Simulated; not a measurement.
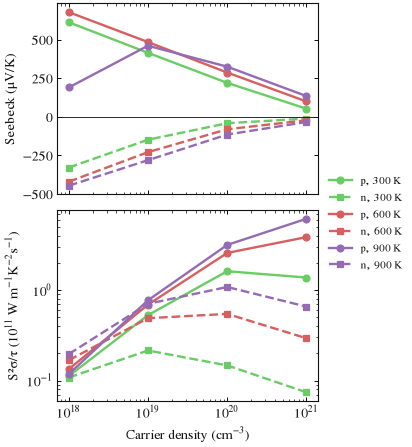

What does the plot show?

Seebeck coefficient and power factor over the relaxation time against doping (rigid bands, constant relaxation time, mean of three directions). System: Mg₂SO, space group R-3m (No. 166), 4 atoms in the cell. Computed with an electronic-structure code: DFT PBE, scalar-relativistic, plane waves, PAW, no spin polarisation, 9×9×9 k mesh, 420 eV cutoff.

At 300 K and 10¹⁹ cm⁻³ the Seebeck coefficient is 415 μV/K for holes and −148 μV/K for electrons; the larger size for holes shows the larger density-of-states mass of the valence band. At 300 K it goes from 613 to 53 μV/K for holes and from −329 to −11 μV/K for electrons between 10¹⁸ cm⁻³ and 10²¹ cm⁻³, so its size falls as carriers are added. At 10¹⁹ cm⁻³ the hole value goes from 415 to 461 μV/K on heating to 900 K. The largest power factor over τ is for p type at 10²¹ cm⁻³ and 900 K, about 6.2 × 10¹¹ W m⁻¹ K⁻² s⁻¹.

The bands are interpolated from a finite k mesh, so the values are approximate.

Cost: the PBE single point behind this (4 atoms in its input) took 4.4 min (wall time) on one thread (processor not recorded). The program was a development build.
